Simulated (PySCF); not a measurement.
CH$_{5}$NSi

The calculation's input:

```
{"job": {"kind": "nmr", "xc": "PBE0", "basis": "pcSseg-1", "pop": false}, "charge": 0, "multiplicity": 1}
C      1.697400    -0.399000    -0.005400
N      0.615700    -0.896100    -0.426900
Si    -1.044700    -0.410900    -0.346300
H      1.809400     0.562400     0.493600
H      2.665400    -0.829500    -0.208900
H     -1.754400    -1.815200    -0.307800
H     -1.441100     0.323500    -1.462800
H     -1.553200     0.390000     0.706400
```

Run with:

```sh
OMP_NUM_THREADS=1 python probes_run.py task.json out
```

Geometry: GFN2-xTB, MD frame at 250 fs, 400 K.

Computed with PBE0/pcSseg-1, SCF density, gas phase, non-relativistic (PySCF).

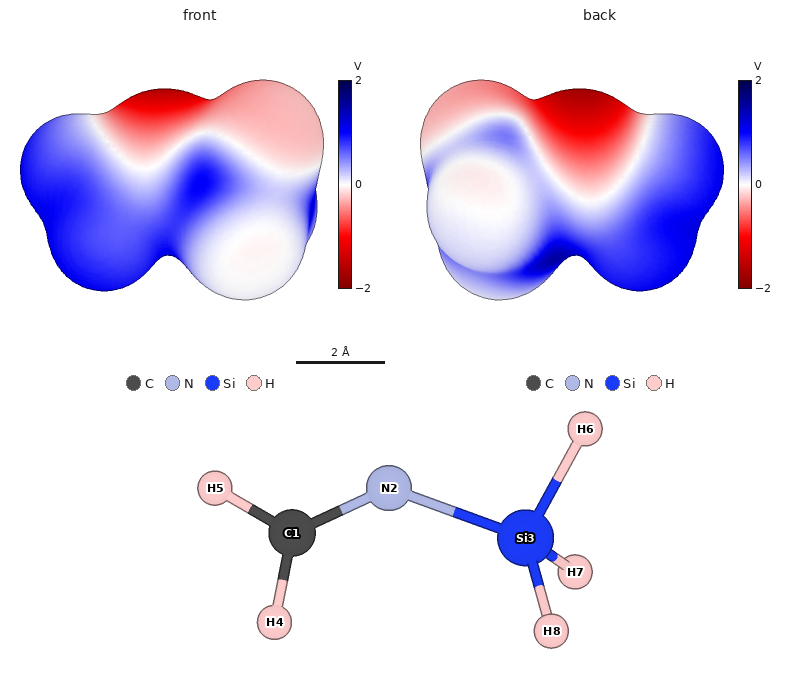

Figure 1. The molecular electrostatic potential painted on the density surface at 0.002 e/bohr³, seen from the front and from behind; red is negative and blue positive. The bare structure is drawn below in the same view.

Describe the electrostatic potential map.

The most negative region (about −1.6 V) lies over N2, the most positive (about +1.4 V) over Si3. N2 is a likely acceptor of a hydrogen bond.

How polar is the molecule by this calculation?

Its dipole moment is 2.01 D.

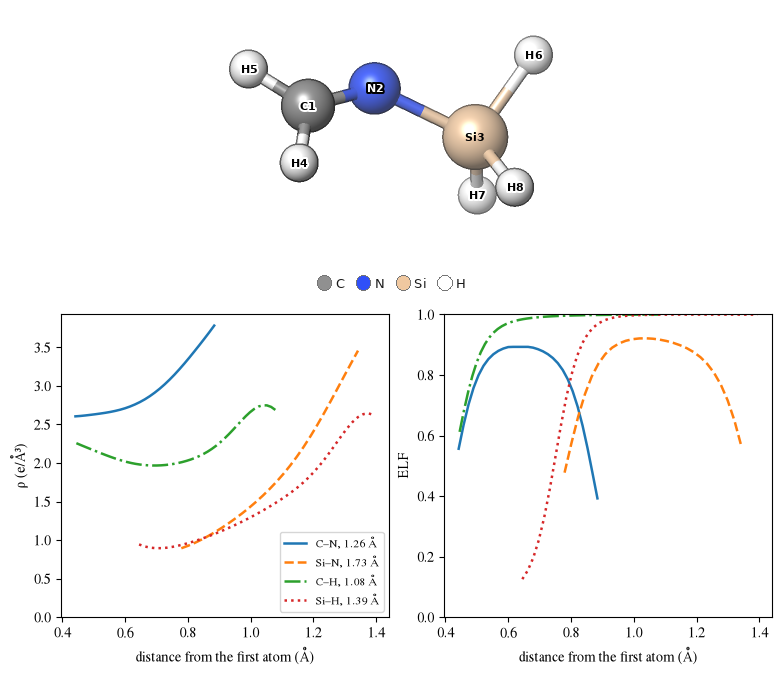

Figure 2. Electron density and ELF along straight lines between neighbouring atoms. The curves leave out the atomic cores. The structure is drawn too.

Compare the contacts.

C–N (1.26 Å): ρ at the midpoint is about 2.8 e/Å³; the ELF peaks at about 0.90 between the atoms; a multiple bond.
Si–N (1.73 Å): ρ at the midpoint is about 1.1 e/Å³; the ELF peaks at about 0.90 between the atoms: a polar covalent bond.
C–H (1.08 Å): ρ is about 2.1 e/Å³ halfway; the ELF climbs to about 1 towards the hydrogen, as it does in any bond to H; a covalent bond by its length.
Si–H (1.39 Å): ρ at the midpoint is about 0.89 e/Å³; the ELF climbs to about 1 towards the hydrogen.

Timing: the PBE0/pcSseg-1 NMR shielding run behind this (8 atoms in its input) needed 4.5 s on one thread of Arm Neoverse V1, with a peak memory of 0.37 GiB. The host was shared with other jobs, which can slow a run.
